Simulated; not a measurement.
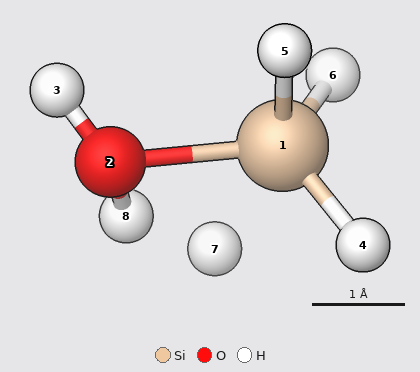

Figure 1. The starting structure (ball-and-stick view, seen at a tilt; atoms are numbered from 1 in the order of the input). Bond lengths as drawn: H–O 0.97 to 1.12 Å, H–Si 1.49 to 1.51 Å and O–Si 1.90 Å.

**Run report: SiH6O, molecular dynamics (part 1 of 3)**

- system: SiH6O
- method: RKS B3LYP-D4/def2-SVP

It belongs to a series of runs on one base structure; here: dynamics from the highest image of the converged band. Figures and captions count atoms from 1; the log counts them from 0 in places.

**Input**
```yaml
crystal:
  periodic: [false, false, false]
  atoms:
    - { symbol: Si, position_ang: [0.071481, -0.105572, -0.013541] }
    - { symbol: O, position_ang: [0.101749, -0.229981, 1.887029] }
    - { symbol: H, position_ang: [-0.723626, -0.219309, 2.404256] }
    - { symbol: H, position_ang: [1.28725, 0.432041, -0.681311] }
    - { symbol: H, position_ang: [-0.823758, 1.106241, 0.125678] }
    - { symbol: H, position_ang: [-0.762298, -1.019086, -0.84849] }
    - { symbol: H, position_ang: [0.983219, -1.550685, 0.533981] }
    - { symbol: H, position_ang: [0.596381, -1.183048, 1.560299] }
basis:
  gaussian: { orbitals: def2-SVP }
hamiltonian:
  xc: b3lyp
  dispersion: d4
md:
  timestep: 0.5
  n_steps: 200
  ensemble: nve
  temperature: 300.0
  initial_velocities: maxwell_boltzmann
  seed: 7309
```

Hardware: 1 thread of Arm Neoverse V2, 24 GiB of memory available, shared host.

Command:
```bash
dft run input.yaml --threads 1 --pin off --max-ram 2048MiB --backend cpu --events-out ev --progress --plain --runs-dir out
```

**Log**
```
Engine: dft, aarch64-unknown-linux-gnu
Functional definition: B3LYP
  parameter a0 = 0.2
  parameter ax = 0.72
  parameter ac = 0.81
  exchange = (1 - a0 - ax)*slater_x + ax*b88_x + a0*exact_x
  correlation = (1 - ac)*vwn_rpa_c + ac*lyp_c
646 factors; integrals over basis functions are off by at most 3.4e-4 eV
mean field evaluation 1: about -10013.8989 eV, gradient 4.1e1 eV
mean field evaluation 2: about -10008.3986 eV, gradient 6.9e1 eV
mean field evaluation 4: about -10016.8382 eV, gradient 9.8e-1 eV
mean field evaluation 8: about -10016.8402 eV, gradient 5.4e-3 eV
mean field -10016.84020254 eV, -368.1120877853 hartree, gradient 3.3e-5 eV, S^2 0.000000; 0 other end points of the search recorded, 0 dependent functions left out
the calculation of the forces begins
reference -10016.84042787 eV, -368.1120960659 hartree; 14, 14 occupied and 48, 48 virtual orbitals, 646 factors
md step     0: t =     0.00 fs  T =   300.0 K  F+E_penalty+E_count = -10017.00015447 eV  E_kin = 0.232668 eV  conserved = -10016.76748648 eV  (21 SCF iters)
these checks for a lower state are left out or cut short: starts, cluster_reference, orbital_swaps, neighbouring_geometries, increment
646 factors; integrals over basis functions are off by at most 3.4e-4 eV
mean field evaluation 16: about -10016.8368 eV, gradient 2.7e-2 eV
mean field -10016.83675471 eV, -368.1119610799 hartree, gradient 2.4e-5 eV, S^2 0.000000; 0 other end points of the search recorded, 0 dependent functions left out
the calculation of the forces begins
reference -10016.83698022 eV, -368.1119693669 hartree; 14, 14 occupied and 48, 48 virtual orbitals, 646 factors
md step     1: t =     0.50 fs  T =   297.1 K  F+E_penalty+E_count = -10016.99789120 eV  E_kin = 0.230433 eV  conserved = -10016.76745833 eV  (22 SCF iters, 3 dispersion substeps)
[... from here on the SCF iterations and repeated set-up lines of each step are left out, up to the last step ...]
md step     2: t =     1.00 fs  T =   289.0 K  F+E_penalty+E_count = -10016.99153433 eV  E_kin = 0.224144 eV  conserved = -10016.76739007 eV  (22 SCF iters, 3 dispersion substeps)
md step     3: t =     1.50 fs  T =   277.0 K  F+E_penalty+E_count = -10016.98210015 eV  E_kin = 0.214799 eV  conserved = -10016.76730073 eV  (22 SCF iters, 3 dispersion substeps)
md step     4: t =     2.00 fs  T =   262.7 K  F+E_penalty+E_count = -10016.97093504 eV  E_kin = 0.203723 eV  conserved = -10016.76721210 eV  (22 SCF iters, 3 dispersion substeps)
md step     5: t =     2.50 fs  T =   247.9 K  F+E_penalty+E_count = -10016.95938088 eV  E_kin = 0.192239 eV  conserved = -10016.76714183 eV  (22 SCF iters, 3 dispersion substeps)
md step     6: t =     3.00 fs  T =   233.9 K  F+E_penalty+E_count = -10016.94850526 eV  E_kin = 0.181407 eV  conserved = -10016.76709816 eV  (22 SCF iters, 3 dispersion substeps)
md step     7: t =     3.50 fs  T =   221.6 K  F+E_penalty+E_count = -10016.93897381 eV  E_kin = 0.171896 eV  conserved = -10016.76707813 eV  (22 SCF iters, 3 dispersion substeps)
md step     8: t =     4.00 fs  T =   211.5 K  F+E_penalty+E_count = -10016.93109547 eV  E_kin = 0.164026 eV  conserved = -10016.76706922 eV  (22 SCF iters, 3 dispersion substeps)
md step     9: t =     4.50 fs  T =   203.7 K  F+E_penalty+E_count = -10016.92501978 eV  E_kin = 0.157967 eV  conserved = -10016.76705312 eV  (22 SCF iters, 3 dispersion substeps)
md step    10: t =     5.00 fs  T =   198.6 K  F+E_penalty+E_count = -10016.92101499 eV  E_kin = 0.154001 eV  conserved = -10016.76701387 eV  (22 SCF iters, 3 dispersion substeps)
md step    11: t =     5.50 fs  T =   197.0 K  F+E_penalty+E_count = -10016.91970695 eV  E_kin = 0.152761 eV  conserved = -10016.76694600 eV  (22 SCF iters, 3 dispersion substeps)
md step    12: t =     6.00 fs  T =   200.2 K  F+E_penalty+E_count = -10016.92215914 eV  E_kin = 0.155301 eV  conserved = -10016.76685779 eV  (22 SCF iters, 3 dispersion substeps)
md step    13: t =     6.50 fs  T =   210.1 K  F+E_penalty+E_count = -10016.92974502 eV  E_kin = 0.162978 eV  conserved = -10016.76676686 eV  (22 SCF iters, 3 dispersion substeps)
md step    14: t =     7.00 fs  T =   228.5 K  F+E_penalty+E_count = -10016.94388522 eV  E_kin = 0.177196 eV  conserved = -10016.76668903 eV  (22 SCF iters, 3 dispersion substeps)
md step    15: t =     7.50 fs  T =   256.8 K  F+E_penalty+E_count = -10016.96581578 eV  E_kin = 0.199187 eV  conserved = -10016.76662876 eV  (22 SCF iters, 3 dispersion substeps)
md step    16: t =     8.00 fs  T =   296.5 K  F+E_penalty+E_count = -10016.99651325 eV  E_kin = 0.229932 eV  conserved = -10016.76658164 eV  (22 SCF iters, 3 dispersion substeps)
md step    17: t =     8.50 fs  T =   348.3 K  F+E_penalty+E_count = -10017.03669964 eV  E_kin = 0.270150 eV  conserved = -10016.76654937 eV  (22 SCF iters, 3 dispersion substeps)
md step    18: t =     9.00 fs  T =   412.7 K  F+E_penalty+E_count = -10017.08662937 eV  E_kin = 0.320072 eV  conserved = -10016.76655732 eV  (22 SCF iters, 3 dispersion substeps)
md step    19: t =     9.50 fs  T =   488.4 K  F+E_penalty+E_count = -10017.14544770 eV  E_kin = 0.378810 eV  conserved = -10016.76663787 eV  (22 SCF iters, 3 dispersion substeps)
md step    20: t =    10.00 fs  T =   573.7 K  F+E_penalty+E_count = -10017.21170627 eV  E_kin = 0.444972 eV  conserved = -10016.76673395 eV  (21 SCF iters, 3 dispersion substeps)
md step    21: t =    10.50 fs  T =   671.3 K  F+E_penalty+E_count = -10017.28755686 eV  E_kin = 0.520601 eV  conserved = -10016.76695587 eV  (21 SCF iters, 3 dispersion substeps)
md step    22: t =    11.00 fs  T =   780.8 K  F+E_penalty+E_count = -10017.37294030 eV  E_kin = 0.605545 eV  conserved = -10016.76739528 eV  (22 SCF iters, 3 dispersion substeps)
md step    23: t =    11.50 fs  T =   894.7 K  F+E_penalty+E_count = -10017.46166143 eV  E_kin = 0.693855 eV  conserved = -10016.76780628 eV  (22 SCF iters, 3 dispersion substeps)
md step    24: t =    12.00 fs  T =  1006.9 K  F+E_penalty+E_count = -10017.54881792 eV  E_kin = 0.780947 eV  conserved = -10016.76787074 eV  (22 SCF iters, 3 dispersion substeps)
md step    25: t =    12.50 fs  T =  1119.3 K  F+E_penalty+E_count = -10017.63551008 eV  E_kin = 0.868100 eV  conserved = -10016.76741029 eV  (21 SCF iters, 3 dispersion substeps)
md step    26: t =    13.00 fs  T =  1242.2 K  F+E_penalty+E_count = -10017.73014580 eV  E_kin = 0.963366 eV  conserved = -10016.76677973 eV  (22 SCF iters, 3 dispersion substeps)
md step    27: t =    13.50 fs  T =  1387.0 K  F+E_penalty+E_count = -10017.84247378 eV  E_kin = 1.075729 eV  conserved = -10016.76674505 eV  (22 SCF iters, 3 dispersion substeps)
md step    28: t =    14.00 fs  T =  1553.8 K  F+E_penalty+E_count = -10017.97267956 eV  E_kin = 1.205092 eV  conserved = -10016.76758791 eV  (22 SCF iters, 3 dispersion substeps)
md step    29: t =    14.50 fs  T =  1726.6 K  F+E_penalty+E_count = -10018.10773887 eV  E_kin = 1.339067 eV  conserved = -10016.76867235 eV  (22 SCF iters, 3 dispersion substeps)
md step    30: t =    15.00 fs  T =  1884.3 K  F+E_penalty+E_count = -10018.23060954 eV  E_kin = 1.461388 eV  conserved = -10016.76922136 eV  (22 SCF iters, 3 dispersion substeps)
md step    31: t =    15.50 fs  T =  2015.0 K  F+E_penalty+E_count = -10018.33184125 eV  E_kin = 1.562778 eV  conserved = -10016.76906281 eV  (22 SCF iters, 3 dispersion substeps)
md step    32: t =    16.00 fs  T =  2120.2 K  F+E_penalty+E_count = -10018.41284324 eV  E_kin = 1.644322 eV  conserved = -10016.76852085 eV  (22 SCF iters, 3 dispersion substeps)
md step    33: t =    16.50 fs  T =  2209.2 K  F+E_penalty+E_count = -10018.48136076 eV  E_kin = 1.713373 eV  conserved = -10016.76798760 eV  (21 SCF iters, 3 dispersion substeps)
md step    34: t =    17.00 fs  T =  2291.9 K  F+E_penalty+E_count = -10018.54517345 eV  E_kin = 1.777510 eV  conserved = -10016.76766317 eV  (21 SCF iters, 3 dispersion substeps)
md step    35: t =    17.50 fs  T =  2374.1 K  F+E_penalty+E_count = -10018.60881202 eV  E_kin = 1.841230 eV  conserved = -10016.76758178 eV  (21 SCF iters, 3 dispersion substeps)
md step    36: t =    18.00 fs  T =  2457.3 K  F+E_penalty+E_count = -10018.67354306 eV  E_kin = 1.905773 eV  conserved = -10016.76777008 eV  (21 SCF iters, 3 dispersion substeps)
md step    37: t =    18.50 fs  T =  2538.5 K  F+E_penalty+E_count = -10018.73704722 eV  E_kin = 1.968767 eV  conserved = -10016.76828057 eV  (21 SCF iters, 3 dispersion substeps)
md step    38: t =    19.00 fs  T =  2608.4 K  F+E_penalty+E_count = -10018.79200105 eV  E_kin = 2.022976 eV  conserved = -10016.76902484 eV  (21 SCF iters, 3 dispersion substeps)
md step    39: t =    19.50 fs  T =  2653.3 K  F+E_penalty+E_count = -10018.82743038 eV  E_kin = 2.057820 eV  conserved = -10016.76960990 eV  (21 SCF iters, 3 dispersion substeps)
md step    40: t =    20.00 fs  T =  2663.7 K  F+E_penalty+E_count = -10018.83535370 eV  E_kin = 2.065880 eV  conserved = -10016.76947399 eV  (22 SCF iters, 3 dispersion substeps)
md step    41: t =    20.50 fs  T =  2644.3 K  F+E_penalty+E_count = -10018.81920836 eV  E_kin = 2.050800 eV  conserved = -10016.76840851 eV  (21 SCF iters, 3 dispersion substeps)
md step    42: t =    21.00 fs  T =  2615.8 K  F+E_penalty+E_count = -10018.79587879 eV  E_kin = 2.028696 eV  conserved = -10016.76718237 eV  (22 SCF iters, 3 dispersion substeps)
md step    43: t =    21.50 fs  T =  2600.2 K  F+E_penalty+E_count = -10018.78366500 eV  E_kin = 2.016612 eV  conserved = -10016.76705332 eV  (22 SCF iters, 3 dispersion substeps)
md step    44: t =    22.00 fs  T =  2599.8 K  F+E_penalty+E_count = -10018.78444315 eV  E_kin = 2.016292 eV  conserved = -10016.76815070 eV  (22 SCF iters, 3 dispersion substeps)
md step    45: t =    22.50 fs  T =  2595.1 K  F+E_penalty+E_count = -10018.78193984 eV  E_kin = 2.012675 eV  conserved = -10016.76926447 eV  (22 SCF iters, 3 dispersion substeps)
md step    46: t =    23.00 fs  T =  2565.1 K  F+E_penalty+E_count = -10018.75881301 eV  E_kin = 1.989371 eV  conserved = -10016.76944232 eV  (22 SCF iters, 3 dispersion substeps)
md step    47: t =    23.50 fs  T =  2504.5 K  F+E_penalty+E_count = -10018.71118347 eV  E_kin = 1.942417 eV  conserved = -10016.76876625 eV  (22 SCF iters, 3 dispersion substeps)
md step    48: t =    24.00 fs  T =  2425.0 K  F+E_penalty+E_count = -10018.64853003 eV  E_kin = 1.880712 eV  conserved = -10016.76781847 eV  (22 SCF iters, 3 dispersion substeps)
md step    49: t =    24.50 fs  T =  2344.2 K  F+E_penalty+E_count = -10018.58513805 eV  E_kin = 1.818058 eV  conserved = -10016.76707967 eV  (22 SCF iters, 3 dispersion substeps)
md step    50: t =    25.00 fs  T =  2276.4 K  F+E_penalty+E_count = -10018.53221616 eV  E_kin = 1.765490 eV  conserved = -10016.76672649 eV  (22 SCF iters, 3 dispersion substeps)
md step    51: t =    25.50 fs  T =  2228.5 K  F+E_penalty+E_count = -10018.49504792 eV  E_kin = 1.728299 eV  conserved = -10016.76674913 eV  (22 SCF iters, 3 dispersion substeps)
md step    52: t =    26.00 fs  T =  2200.1 K  F+E_penalty+E_count = -10018.47345193 eV  E_kin = 1.706323 eV  conserved = -10016.76712851 eV  (21 SCF iters, 3 dispersion substeps)
md step    53: t =    26.50 fs  T =  2184.4 K  F+E_penalty+E_count = -10018.46190805 eV  E_kin = 1.694110 eV  conserved = -10016.76779772 eV  (21 SCF iters, 3 dispersion substeps)
md step    54: t =    27.00 fs  T =  2168.6 K  F+E_penalty+E_count = -10018.45035766 eV  E_kin = 1.681892 eV  conserved = -10016.76846566 eV  (21 SCF iters, 3 dispersion substeps)
md step    55: t =    27.50 fs  T =  2141.0 K  F+E_penalty+E_count = -10018.42910584 eV  E_kin = 1.660490 eV  conserved = -10016.76861576 eV  (21 SCF iters, 3 dispersion substeps)
md step    56: t =    28.00 fs  T =  2100.7 K  F+E_penalty+E_count = -10018.39703758 eV  E_kin = 1.629209 eV  conserved = -10016.76782894 eV  (22 SCF iters, 3 dispersion substeps)
md step    57: t =    28.50 fs  T =  2064.0 K  F+E_penalty+E_count = -10018.36719764 eV  E_kin = 1.600753 eV  conserved = -10016.76644441 eV  (22 SCF iters, 3 dispersion substeps)
md step    58: t =    29.00 fs  T =  2056.5 K  F+E_penalty+E_count = -10018.36065420 eV  E_kin = 1.594949 eV  conserved = -10016.76570531 eV  (22 SCF iters, 3 dispersion substeps)
md step    59: t =    29.50 fs  T =  2091.2 K  F+E_penalty+E_count = -10018.38826966 eV  E_kin = 1.621837 eV  conserved = -10016.76643238 eV  (22 SCF iters, 3 dispersion substeps)
md step    60: t =    30.00 fs  T =  2155.1 K  F+E_penalty+E_count = -10018.43924864 eV  E_kin = 1.671372 eV  conserved = -10016.76787668 eV  (22 SCF iters, 3 dispersion substeps)
md step    61: t =    30.50 fs  T =  2221.4 K  F+E_penalty+E_count = -10018.49159364 eV  E_kin = 1.722841 eV  conserved = -10016.76875283 eV  (22 SCF iters, 3 dispersion substeps)
md step    62: t =    31.00 fs  T =  2272.2 K  F+E_penalty+E_count = -10018.53084321 eV  E_kin = 1.762193 eV  conserved = -10016.76864985 eV  (21 SCF iters, 3 dispersion substeps)
md step    63: t =    31.50 fs  T =  2307.0 K  F+E_penalty+E_count = -10018.55721091 eV  E_kin = 1.789238 eV  conserved = -10016.76797300 eV  (22 SCF iters, 3 dispersion substeps)
md step    64: t =    32.00 fs  T =  2337.7 K  F+E_penalty+E_count = -10018.58028477 eV  E_kin = 1.813012 eV  conserved = -10016.76727283 eV  (22 SCF iters, 3 dispersion substeps)
md step    65: t =    32.50 fs  T =  2377.1 K  F+E_penalty+E_count = -10018.61049436 eV  E_kin = 1.843609 eV  conserved = -10016.76688528 eV  (22 SCF iters, 3 dispersion substeps)
md step    66: t =    33.00 fs  T =  2432.6 K  F+E_penalty+E_count = -10018.65356359 eV  E_kin = 1.886641 eV  conserved = -10016.76692285 eV  (22 SCF iters, 3 dispersion substeps)
md step    67: t =    33.50 fs  T =  2503.3 K  F+E_penalty+E_count = -10018.70881900 eV  E_kin = 1.941428 eV  conserved = -10016.76739119 eV  (22 SCF iters, 3 dispersion substeps)
md step    68: t =    34.00 fs  T =  2579.9 K  F+E_penalty+E_count = -10018.76911087 eV  E_kin = 2.000894 eV  conserved = -10016.76821732 eV  (22 SCF iters, 3 dispersion substeps)
md step    69: t =    34.50 fs  T =  2646.7 K  F+E_penalty+E_count = -10018.82180965 eV  E_kin = 2.052660 eV  conserved = -10016.76914931 eV  (22 SCF iters, 3 dispersion substeps)
md step    70: t =    35.00 fs  T =  2686.2 K  F+E_penalty+E_count = -10018.85299076 eV  E_kin = 2.083294 eV  conserved = -10016.76969710 eV  (22 SCF iters, 3 dispersion substeps)
md step    71: t =    35.50 fs  T =  2689.7 K  F+E_penalty+E_count = -10018.85533113 eV  E_kin = 2.086006 eV  conserved = -10016.76932535 eV  (22 SCF iters, 3 dispersion substeps)
md step    72: t =    36.00 fs  T =  2666.2 K  F+E_penalty+E_count = -10018.83579627 eV  E_kin = 2.067766 eV  conserved = -10016.76803074 eV  (22 SCF iters, 3 dispersion substeps)
md step    73: t =    36.50 fs  T =  2640.3 K  F+E_penalty+E_count = -10018.81453724 eV  E_kin = 2.047706 eV  conserved = -10016.76683106 eV  (22 SCF iters, 3 dispersion substeps)
md step    74: t =    37.00 fs  T =  2633.6 K  F+E_penalty+E_count = -10018.80943205 eV  E_kin = 2.042502 eV  conserved = -10016.76693024 eV  (22 SCF iters, 3 dispersion substeps)
md step    75: t =    37.50 fs  T =  2644.4 K  F+E_penalty+E_count = -10018.81902825 eV  E_kin = 2.050870 eV  conserved = -10016.76815805 eV  (22 SCF iters, 3 dispersion substeps)
md step    76: t =    38.00 fs  T =  2650.5 K  F+E_penalty+E_count = -10018.82488432 eV  E_kin = 2.055658 eV  conserved = -10016.76922644 eV  (22 SCF iters, 3 dispersion substeps)
md step    77: t =    38.50 fs  T =  2631.1 K  F+E_penalty+E_count = -10018.80992576 eV  E_kin = 2.040581 eV  conserved = -10016.76934521 eV  (22 SCF iters, 3 dispersion substeps)
md step    78: t =    39.00 fs  T =  2581.6 K  F+E_penalty+E_count = -10018.77084819 eV  E_kin = 2.002156 eV  conserved = -10016.76869212 eV  (22 SCF iters, 3 dispersion substeps)
md step    79: t =    39.50 fs  T =  2512.7 K  F+E_penalty+E_count = -10018.71654936 eV  E_kin = 1.948748 eV  conserved = -10016.76780180 eV  (22 SCF iters, 3 dispersion substeps)
md step    80: t =    40.00 fs  T =  2441.1 K  F+E_penalty+E_count = -10018.66026254 eV  E_kin = 1.893182 eV  conserved = -10016.76708034 eV  (22 SCF iters, 3 dispersion substeps)
md step    81: t =    40.50 fs  T =  2380.5 K  F+E_penalty+E_count = -10018.61293075 eV  E_kin = 1.846209 eV  conserved = -10016.76672223 eV  (22 SCF iters, 3 dispersion substeps)
md step    82: t =    41.00 fs  T =  2337.8 K  F+E_penalty+E_count = -10018.57992761 eV  E_kin = 1.813120 eV  conserved = -10016.76680801 eV  (22 SCF iters, 3 dispersion substeps)
md step    83: t =    41.50 fs  T =  2311.2 K  F+E_penalty+E_count = -10018.55983402 eV  E_kin = 1.792498 eV  conserved = -10016.76733592 eV  (22 SCF iters, 3 dispersion substeps)
md step    84: t =    42.00 fs  T =  2290.4 K  F+E_penalty+E_count = -10018.54446062 eV  E_kin = 1.776313 eV  conserved = -10016.76814725 eV  (22 SCF iters, 3 dispersion substeps)
md step    85: t =    42.50 fs  T =  2260.0 K  F+E_penalty+E_count = -10018.52157081 eV  E_kin = 1.752748 eV  conserved = -10016.76882246 eV  (22 SCF iters, 3 dispersion substeps)
md step    86: t =    43.00 fs  T =  2208.7 K  F+E_penalty+E_count = -10018.48173120 eV  E_kin = 1.712963 eV  conserved = -10016.76876860 eV  (22 SCF iters, 3 dispersion substeps)
```

The B3LYP-D4/def2-SVP dynamics run behind this (8 atoms in its input) took 3.6 min of wall time on one thread of Arm Neoverse V2. The machine was shared, and the program was a development build.
